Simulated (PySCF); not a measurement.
## A study: C$_{3}$H$_{2}$ClNO$_{2}$, SMILES `Oc1ocnc1Cl`

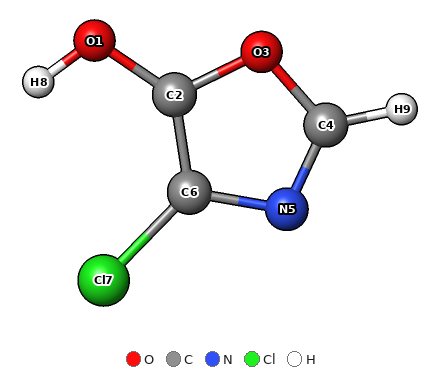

The molecule, with its atoms numbered as below. No frequency check shows the geometry to be a minimum.

Cartesian coordinates (Å):

```
O1      -0.4314   -2.0522    0.0000
C2      -0.5825   -0.7246    0.0000
O3      -1.8198   -0.2039    0.0000
C4      -1.6309    1.1315    0.0000
N5      -0.3928    1.4883    0.0000
C6       0.3079    0.3176    0.0000
Cl7      2.0095    0.2216    0.0000
H8       0.5123   -2.2620    0.0000
H9      -2.4819    1.7792    0.0000
```

## 1. In an electric field

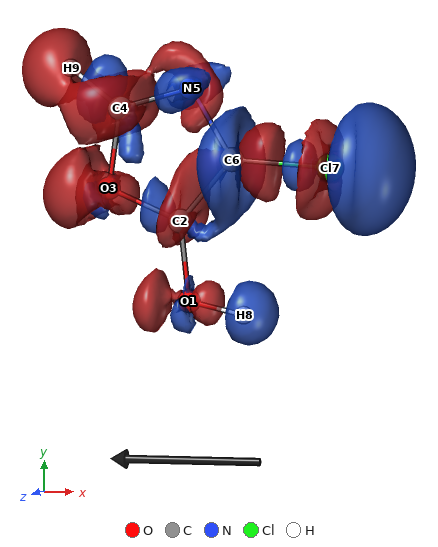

Change of the electron density in a uniform field of 0.10 V/Å along −x (arrow), surfaces at ±0.001 e/Å³ (blue: gain, red: loss).

Method: B3LYP/def2-SVPD; geometry: GFN2-xTB; program: PySCF.

**How large is the response?**

The induced dipole is 0.39 D (along the field); α along this axis, from the fields in both directions, is 77 bohr³ (11.4 Å³).

**Which atoms gain and lose the most charge?**

Electrons gather most on Cl7 (Hirshfeld charge changes by −0.012 e) and leave C4 most (+0.005 e); 0.031 electrons are displaced in all.

## 2. Localised orbitals

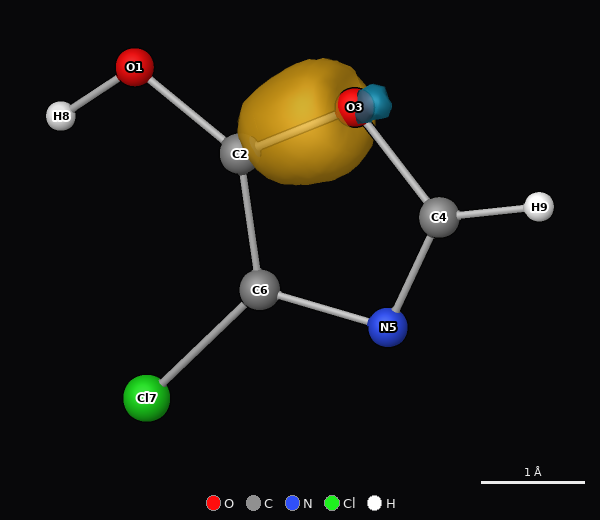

Foster–Boys orbitals, occupied; each surface holds about 70 % of the orbital's density. Energies are diagonal elements of the Fock matrix.

Method: M06-2X/def2-SVPD; geometry: GFN2-xTB; program: PySCF.

**What does this orbital represent?**

σ bond O3–C2 (O3 63 %, C2 35 %; −25.1 eV).

## 3. Magnetic shielding

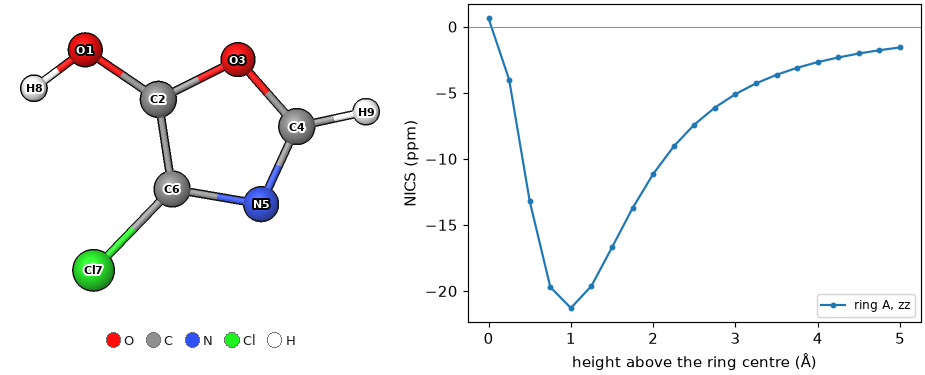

GIAO NICS scans along the ring normals; ring A: 5-membered ring C2/O3/C4/N5/C6.

PySCF calculation, B3LYP/6-31+G*, gas phase; geometry: GFN2-xTB.

**What does each scan say about the ring current?**

Ring A is strongly diatropic (aromatic): NICSzz reaches −21.3 ppm at 1.00 Å; NICS(0) = −10.8, NICS(1) = −8.0, NICS(1)zz = −21.3 ppm.

## 4. The π system

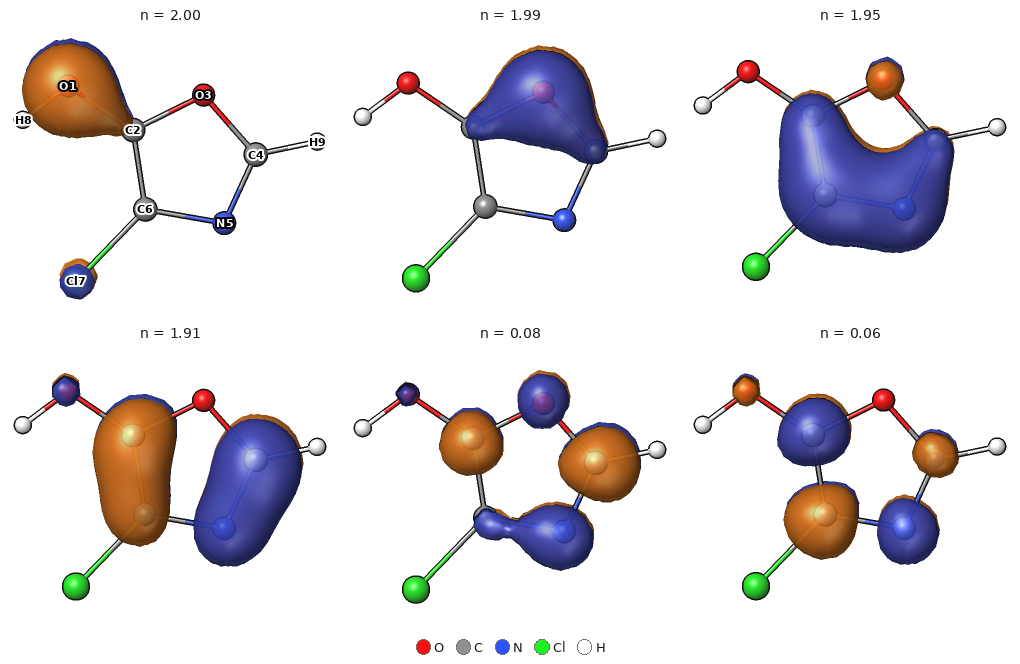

Natural orbitals of the π active space, CASSCF(8,6), singlet state, in order of falling occupation.

Method: 6-31+G* basis; geometry: GFN2-xTB; program: PySCF.

**How multiconfigurational is the state?**

The leading determinant weighs 0.93; the effective number of unpaired electrons, Σ n²(2−n)², is 0.08; the most occupied of the weakly occupied orbitals holds 0.08 e, as in an ordinary closed-shell π system. The active space lowers the energy by 1.52 eV against Hartree–Fock.

**Where does the lowest triplet lie relative to the singlet, at this geometry and within this active space?**

4.54 eV above it by strongly contracted NEVPT2 (+4.30 eV by CASSCF); a small basis tends to put such gaps a few tenths of an eV too high. This is a vertical energy for π states alone; a state that uses lone pairs or σ orbitals may lie lower.

Timing: 4 timed runs behind this (inputs of 9 atoms) needed 47 s to 16 min of wall time each, on one thread of Arm Neoverse V1. The hosts were shared with other jobs, which can slow a run.
